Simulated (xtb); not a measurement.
**Frequency calculation of CH12CuN5 (charge +1) (part 1 of 2)**

The run: frequency calculation of CH12CuN5, charge +1, multiplicity 2. Method and program: GFN1-xTB (xtb 6.7.1 later snapshot).

The geometry was optimised with GFN1-xTB.

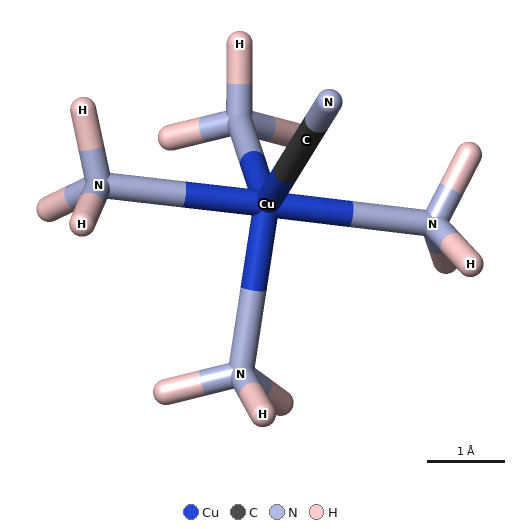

Figure 1. The structure as given in the input (stick view, seen at a tilt). Sticks mark near contacts. Bond lengths as drawn: Cu–N 2.25 Å, C–Cu 1.95 Å, C–N 1.15 Å and H–N 1.01 Å.

Results in brief

- outcome: converged
- electrons treated: 51
- total energy: −28.720648 hartree
- dispersion energy: −0.007972 hartree
- basis functions: 58
- zero-point energy: 0.155929 hartree
- wavenumbers, lowest and highest: 21i and 3546 cm⁻¹
- hardware: 1 thread of Arm Neoverse N1, 24 GiB of memory available, shared host
- wall time: 2.8 s
- peak memory: 0.074 GiB

Settings chosen away from the usual ones: method = gfn1-xtb; task = frequencies; x = {"symmetry_threshold": 0.01}; geo = {"prev": "A"}. The record of the run, not the program, notes: no spin polarisation: high-spin states lie too high.

The input (struc.tmol)
```
$coord
      0.000264561657      0.001606267206      0.669700041306  cu
      0.005839253725      0.009713192281      4.350092847105  c
      0.011508432099      0.013530439052      6.523051123289  n
      4.253225485956      0.019558665390      0.642582471418  n
      4.926156958936     -1.461835438227      1.641416111850  h
      4.919750787373      1.591149396935      1.497135522235  h
      5.042242834771     -0.061812941537     -1.091997138376  h
     -0.023508192990      3.452831985871     -1.823736888354  n
     -1.403518490021      3.443383355248     -3.142746826081  h
      1.614808768015      3.722363623027     -2.765840950525  h
     -0.298028707115      5.027729738134     -0.777206560536  h
     -4.252545184552     -0.018972850291      0.652201177392  n
     -4.915820157034     -1.581530690961      1.525670386717  h
     -5.045228602048      0.042140892579     -1.081528055646  h
     -4.924909739693      1.472890336056      1.635728036215  h
      0.018935055769     -3.458349986155     -1.811661538417  n
     -1.624238501377     -3.735856267556     -2.742975264417  h
      0.304019138930     -5.028599012152     -0.760954915864  h
      1.391046297598     -3.449940704901     -3.138872887526  h
$end
```

File xcontrol
```
$chrg 1
$spin 1
$symmetry
   desy=0.01
$end
```

Launched with:
```bash
xtb struc.tmol --input xcontrol --gfn 1 --hess --parallel 1 > run.log 2> xtb.err
```

What the program printed
```
* xtb version 6.7.1
   ID    Z sym.   atoms
    1   29 cu     1
    2    6 c      2
    3    7 n      3, 4, 8, 12, 16
    4    1 h      5-7, 9-11, 13-15, 17-19

           -------------------------------------------------
          |                Calculation Setup                |
           -------------------------------------------------

          program call               : xtb struc.tmol --input xcontrol --gfn 1 --hess --parallel 1
          coordinate file            : struc.tmol
          omp threads                :                     1

molecular fragmentation (1/2 indicates fragments):
1111111111122222222
# atoms in fragment 1/2:    11     8
 fragment masses (1/2) :      123.62       34.06
CMA distance (Bohr)    :   4.095
constraining FC (au)   :  0.0500

           -------------------------------------------------
          |                 G F N 1 - x T B                 |
           -------------------------------------------------

      * Hamiltonian:
        H0-scaling (s, p, d)           1.850000    2.250000    2.000000
        zeta-weighting                 0.000000
      * Dispersion:
        s8                             2.400000
        a1                             0.630000
        a2                             5.000000
        s9                             0.000000
      * Repulsion:
        kExp                           1.500000
        rExp                           1.000000
      * Coulomb:
        alpha                          2.000000
        third order                    atomic
        anisotropic                    false
      * Halogen bond correction:
        rad-scale                      1.300000
        damping                        0.440000

          ...................................................
          :                      SETUP                      :
          :.................................................:
          :  # basis functions                  58          :
          :  # atomic orbitals                  57          :
          :  # shells                           39          :
          :  # electrons                        51          :
          :  # halogen bonds                     0          :
          :  max. iterations                   250          :
          :  Hamiltonian                  GFN1-xTB          :
          :  restarted?                      false          :
          :  GBSA solvation                  false          :
          :  PC potential                    false          :
          :  electronic temp.          300.0000000     K    :
          :  accuracy                    1.0000000          :
          :  -> integral cutoff          0.2500000E+02      :
          :  -> integral neglect         0.1000000E-07      :
          :  -> SCF convergence          0.1000000E-05 Eh   :
          :  -> wf. convergence          0.2000000E-04 e    :
          :  Broyden damping             0.4000000          :
          :  net charge                          1          :
          :  unpaired electrons                  1          :
          ...................................................

 iter      E             dE          RMSdq      gap      omega  full diag
   1    -29.0029013 -0.290029E+02  0.690E+00    4.53       0.0  T
   2    -29.0343897 -0.314884E-01  0.420E+00    5.02       1.0  T
   3    -29.0330922  0.129745E-02  0.680E-01    4.68       1.0  T
   4    -29.0365074 -0.341521E-02  0.214E-01    5.01       1.0  T
   5    -29.0368403 -0.332864E-03  0.674E-02    4.95       1.0  T
   6    -29.0368986 -0.583383E-04  0.106E-02    4.96       2.2  T
   7    -29.0368995 -0.856105E-06  0.216E-03    4.96      10.6  T
   8    -29.0368995 -0.231850E-07  0.584E-04    4.96      39.3  T
   9    -29.0368995 -0.134913E-08  0.215E-04    4.96     106.9  T
  10    -29.0368995 -0.118828E-09  0.466E-05    4.96     492.5  T
  11    -29.0368995 -0.345750E-10  0.745E-06    4.96    3081.0  T

   *** convergence criteria satisfied after 11 iterations ***

         #    Occupation            Energy/Eh            Energy/eV
      -------------------------------------------------------------
         1        2.0000           -0.9327470             -25.3813
       ...           ...                  ...                  ...
        20        2.0000           -0.5987449             -16.2927
        21        2.0000           -0.5739689             -15.6185
        22        2.0000           -0.5582655             -15.1912
        23        2.0000           -0.5572175             -15.1627
        24        2.0000           -0.5509073             -14.9910
        25        2.0000           -0.5489263             -14.9370
        26        1.0000           -0.5200859             -14.1523 (HOMO)
        27                         -0.3379455              -9.1960 (LUMO)
        28                         -0.3373064              -9.1786
        29                         -0.3234912              -8.8026
        30                         -0.3048160              -8.2945
        31                         -0.2979466              -8.1075
       ...                                ...                  ...
        57                          1.0176908              27.6928
      -------------------------------------------------------------
                  HL-Gap            0.1821403 Eh            4.9563 eV
             Fermi-level           -0.4817330 Eh          -13.1086 eV

 SCC (total)                   0 d,  0 h,  0 min,  0.027 sec
 SCC setup                      ...        0 min,  0.000 sec (  0.603%)
 Dispersion                     ...        0 min,  0.000 sec (  0.331%)
 classical contributions        ...        0 min,  0.000 sec (  0.090%)
 integral evaluation            ...        0 min,  0.006 sec ( 20.565%)
 iterations                     ...        0 min,  0.009 sec ( 31.009%)
 molecular gradient             ...        0 min,  0.013 sec ( 46.226%)
 printout                       ...        0 min,  0.000 sec (  1.114%)

         :::::::::::::::::::::::::::::::::::::::::::::::::::::
         ::                     SUMMARY                     ::
         :::::::::::::::::::::::::::::::::::::::::::::::::::::
         :: total energy             -28.720648142557 Eh    ::
         :: gradient norm              0.000044973432 Eh/a0 ::
         :: HOMO-LUMO gap              4.956291114768 eV    ::
         ::.................................................::
         :: SCC energy               -29.036899507830 Eh    ::
         :: -> electrostatic           0.139912452988 Eh    ::
         :: repulsion energy           0.324223471034 Eh    ::
         :: dispersion energy         -0.007972105761 Eh    ::
         :: halogen bond corr.         0.000000000000 Eh    ::
         :: add. restraining           0.000000000000 Eh    ::
         :: total charge               1.000000000037 e     ::
         :::::::::::::::::::::::::::::::::::::::::::::::::::::

           -------------------------------------------------
          |                Numerical Hessian                |
           -------------------------------------------------
step length          :   0.00500
SCC accuracy         :   0.30000
Hessian scale factor :   1.00000
frozen atoms in %    :   0.00000    0
RMS gradient         :   0.00004
estimated CPU  time      0.04 min

writing file <hessian>, containing the non-mass-weighted Hessian matrix in atomic units (Eₕ/Bohr²).

 projected vibrational frequencies (cm⁻¹)
eigval :       -0.00    -0.00     0.00     0.00     0.00     0.00
eigval :      -21.12    11.75    12.48    46.55    53.17    60.95
eigval :       61.58    79.90   103.69   106.79   107.32   205.45
eigval :      207.36   262.04   279.28   289.02   290.74   391.35
eigval :      440.92   445.92   450.33   457.35   478.82   483.02
eigval :      487.02   489.47  1221.00  1227.71  1267.15  1272.75
eigval :     1581.01  1581.33  1588.76  1589.31  1600.18  1600.68
eigval :     1601.34  1602.15  2300.25  3449.14  3449.32  3449.48
eigval :     3450.64  3532.62  3532.71  3537.07  3537.17  3539.37
eigval :     3539.55  3545.96  3546.01
           -------------------------------------------------
          |                Property Printout                |
           -------------------------------------------------

    * Orbital Energies and Occupations

         #    Occupation            Energy/Eh            Energy/eV
      -------------------------------------------------------------
         1        2.0000           -0.9327470             -25.3813
       ...           ...                  ...                  ...
        14        2.0000           -0.6590019             -17.9324
        15        2.0000           -0.6428568             -17.4930
        16        2.0000           -0.6341931             -17.2573
        17        2.0000           -0.6323070             -17.2059
        18        2.0000           -0.6207477             -16.8914
        19        2.0000           -0.6009491             -16.3527
        20        2.0000           -0.5987451             -16.2927
        21        2.0000           -0.5739690             -15.6185
        22        2.0000           -0.5582655             -15.1912
        23        2.0000           -0.5572175             -15.1627
        24        2.0000           -0.5509073             -14.9910
        25        2.0000           -0.5489263             -14.9370
        26        1.0000           -0.5200859             -14.1523 (HOMO)
        27                         -0.3379457              -9.1960 (LUMO)
        28                         -0.3373066              -9.1786
        29                         -0.3234912              -8.8026
        30                         -0.3048160              -8.2945
        31                         -0.2979465              -8.1075
        32                         -0.2898740              -7.8879
        33                         -0.2351340              -6.3983
        34                         -0.2321190              -6.3163
        35                         -0.2273320              -6.1860
        36                         -0.2229200              -6.0660
        37                         -0.2083086              -5.6684
       ...                                ...                  ...
        57                          1.0176906              27.6928
      -------------------------------------------------------------
                  HL-Gap            0.1821402 Eh            4.9563 eV
             Fermi-level           -0.4817331 Eh          -13.1086 eV

  Mulliken/CM5 charges         n(s)   n(p)   n(d)
     1      0.32019  0.56367   0.458  0.768  9.454
     2      0.04853  0.12250   1.229  2.722  0.000
     3     -0.23036 -0.35693   1.663  3.568  0.000
     4     -0.47570 -1.07946   1.468  4.008  0.000
     5      0.23869  0.42361   0.761  0.000  0.000
     6      0.23789  0.42284   0.762  0.000  0.000
     7      0.22647  0.41205   0.774  0.000  0.000
     8     -0.48605 -1.08757   1.467  4.020  0.000
     9      0.22724  0.41228   0.773  0.000  0.000
    10      0.22760  0.41286   0.772  0.000  0.000
    11      0.23467  0.41878   0.765  0.000  0.000
    12     -0.47570 -1.07947   1.468  4.008  0.000
    13      0.23794  0.42289   0.762  0.000  0.000
    14      0.22647  0.41205   0.774  0.000  0.000
    15      0.23865  0.42356   0.761  0.000  0.000
    16     -0.48605 -1.08756   1.467  4.019  0.000
    17      0.22760  0.41286   0.772  0.000  0.000
    18      0.23467  0.41878   0.765  0.000  0.000
    19      0.22723  0.41226   0.773  0.000  0.000

Wiberg/Mayer (AO) data.
largest (>0.10) Wiberg bond orders for each atom

 ---------------------------------------------------------------------------
     #   Z sym  total        # sym  WBO       # sym  WBO       # sym  WBO
```
